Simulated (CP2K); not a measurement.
# SiHBrOF (SMILES O[Si](F)Br) at GFN2-xTB

Aim: the vertical electron affinity of SiHBrOF at GFN2-xTB, from 2 runs. 

Program for the calculation: CP2K 2026.2.

1 further run of the same task is left out (it didn't finish).

## 1. The structure to begin with

The species is SiHBrOF (5 atoms), meant as a doublet with charge 0. SMILES: `O[Si](F)Br`. The shape is that of a GFN2-xTB optimisation. This is one conformer, not always the lowest.

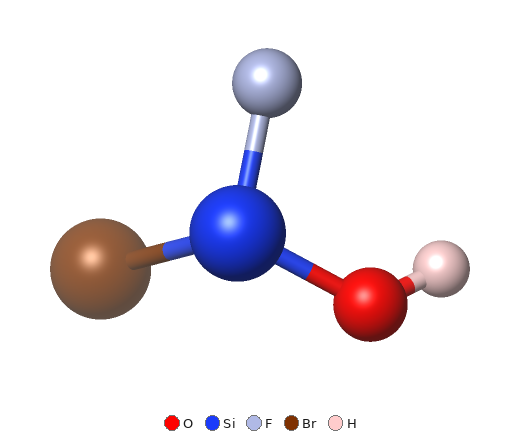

Viewed from a chosen angle; oxygen red, silicon blue, fluorine light blue, bromine brown, hydrogen pink.

## 2. The energy at GFN2-xTB

Input file job.inp:

```
&GLOBAL
  PROJECT job
  RUN_TYPE ENERGY
  PRINT_LEVEL MEDIUM
&END

&FORCE_EVAL
  METHOD QUICKSTEP
  &DFT
    CHARGE 0
    MULTIPLICITY 2
    LSD T
    &QS
      METHOD XTB
      EPS_DEFAULT 1.0E-10
      &XTB
        GFN_TYPE TBLITE
        &TBLITE
          METHOD GFN2
        &END
        CHECK_ATOMIC_CHARGES F
      &END
    &END
    &POISSON
      PERIODIC NONE
      POISSON_SOLVER ANALYTIC
    &END
    &SCF
      SCF_GUESS ATOMIC
      EPS_SCF 1.0E-06
      MAX_SCF 150
      ADDED_MOS 4
      &DIAGONALIZATION
        ALGORITHM STANDARD
      &END
      &MIXING
        METHOD DIRECT_P_MIXING
        ALPHA 0.4
      &END
    &END
    &PRINT
      &MOMENTS
        PERIODIC F
        REFERENCE COM
        MAX_MOMENT 1
      &END
      &MO ON
        ENERGIES T
        OCCUPATION_NUMBERS T
        NDIGITS 6
        &EACH
          QS_SCF 0
        &END
        ADD_LAST NUMERIC
      &END
      &HIRSHFELD OFF
      &END
    &END
  &END
  &SUBSYS
    &CELL
      ABC [angstrom] 15.4 14.3 13.9
      PERIODIC NONE
    &END
    &COORD
      O     -0.905630     0.636710     0.544060
      Si     0.559930    -0.006190     0.456610
      F      0.346960    -1.582910     0.181590
      Br     1.688260     0.695760    -1.324120
      H     -1.689530     0.256630     0.141860
    &END
    &TOPOLOGY
      &CENTER_COORDINATES
      &END
    &END
  &END
&END
```

Started as:

```sh
$ OMP_NUM_THREADS=1 cp2k.psmp -i job.inp -o job.out
```

Output:

```text
CP2K| version string:                                       CP2K version 2026.2
[...]
 GLOBAL| Method name                                                        CP2K
[...]
 GLOBAL| Run type                                                         ENERGY
[...]
                             - Atoms:                                          5
[...]
                             - Spherical basis functions:                     27
[...]
 Number of electrons:                                                         13
[...]
  *** SCF run converged in    19 steps ***
[...]
  Fermi energy:                                                -0.35188966433527
[...]
 TB_DIPOLE| Moment [Debye]         -1.01197847       0.44212987       1.18132565
 TB_DIPOLE| Derivative [a.u.]       0.00000000       0.00000000       0.00000000
[...]
 ENERGY| Total FORCE_EVAL ( QS ) energy [hartree]            -15.212049337435683
[...]
```

Wall time 0.24 s (1 thread of Arm Neoverse V2, shared host).

## 3. The singlet anion at the same level

Input file calc.inp:

```
&GLOBAL
    PROJECT calc
    RUN_TYPE ENERGY
    PRINT_LEVEL MEDIUM
&END GLOBAL

&FORCE_EVAL
    METHOD Quickstep
    &DFT
        CHARGE -1
        MULTIPLICITY 1
        &QS
            METHOD XTB
            EPS_DEFAULT 1.0E-10
            &XTB
                GFN_TYPE TBLITE
                &TBLITE
                    METHOD GFN2
                &END TBLITE
                CHECK_ATOMIC_CHARGES F
            &END XTB
        &END QS
        &POISSON
            PERIODIC NONE
            POISSON_SOLVER ANALYTIC
        &END POISSON
        &SCF
            SCF_GUESS ATOMIC
            EPS_SCF 1.0E-06
            MAX_SCF 150
            ADDED_MOS 8
            &DIAGONALIZATION
                ALGORITHM STANDARD
            &END DIAGONALIZATION
            &MIXING
                METHOD DIRECT_P_MIXING
                ALPHA 0.4
            &END MIXING
        &END SCF
        &PRINT
            &MOMENTS
                PERIODIC F
                REFERENCE COM
                MAX_MOMENT 1
            &END MOMENTS
            &MO ON
                ENERGIES T
                OCCUPATION_NUMBERS T
                NDIGITS 6
                &EACH
                    QS_SCF 0
                &END EACH
                ADD_LAST NUMERIC
            &END MO
            &HIRSHFELD OFF
            &END HIRSHFELD
        &END PRINT
    &END DFT
    &SUBSYS
        &CELL
            ABC [angstrom] 15.4 14.3 13.9
            PERIODIC NONE
        &END CELL
        &COORD
            O     -0.905630     0.636710     0.544060
            Si     0.559930    -0.006190     0.456610
            F      0.346960    -1.582910     0.181590
            Br     1.688260     0.695760    -1.324120
            H     -1.689530     0.256630     0.141860
        &END COORD
        &TOPOLOGY
            &CENTER_COORDINATES
            &END CENTER_COORDINATES
        &END TOPOLOGY
    &END SUBSYS
&END FORCE_EVAL
```

Started as:

```sh
$ OMP_NUM_THREADS=1 cp2k.psmp -i calc.inp > calc.out 2>&1
```

Output:

```text
CP2K| version string:                                       CP2K version 2026.2
[...]
 GLOBAL| Method name                                                        CP2K
[...]
 GLOBAL| Run type                                                         ENERGY
[...]
                             - Atoms:                                          5
[...]
                             - Spherical basis functions:                     27
[...]
 Number of electrons:                                                         26
[...]
  *** SCF run converged in    16 steps ***
[...]
  Fermi energy:                                                 0.04097183968198
[...]
 TB_DIPOLE| Moment [Debye]          1.36882028       0.83063705      -0.09810918
 TB_DIPOLE| Derivative [a.u.]       0.00000000       0.00000000       0.00000000
[...]
 ENERGY| Total FORCE_EVAL ( QS ) energy [hartree]            -15.434383022071003
[...]
```

Wall time 0.22 s (1 thread of Arm Neoverse V2, shared host).

## 4. Results

At GFN2-xTB:

| quantity | value |
| --- | --- |
| doublet SiHBrOF: total energy | -15.21205 Eh |
| doublet SiHBrOF: dipole moment (from atomic charges alone) | 1.62 D |
| doublet SiHBrOF: HOMO energy (highest over α and β) | -9.79 eV |
| doublet SiHBrOF: LUMO energy (lowest over α and β) | -9.36 eV |
| singlet anion: total energy | -15.43438 Eh |
| singlet anion: HOMO energy | -2.76 eV |
| singlet anion: LUMO energy | 2.01 eV |
| singlet anion: HOMO–LUMO gap | 4.77 eV |
| vertical electron affinity (to the singlet anion) | 6.050 eV |

At fixed nuclei the extra electron is bound by 6.05 eV (140 kcal/mol). A minimal valence basis can't be trusted even for the sign of an electron affinity. xTB total energies overstate such differences by several eV unless an empirical shift is taken off; none is applied here. The dipole (doublet SiHBrOF) comes from point charges on the atoms alone, without atomic dipoles, so it is partial.
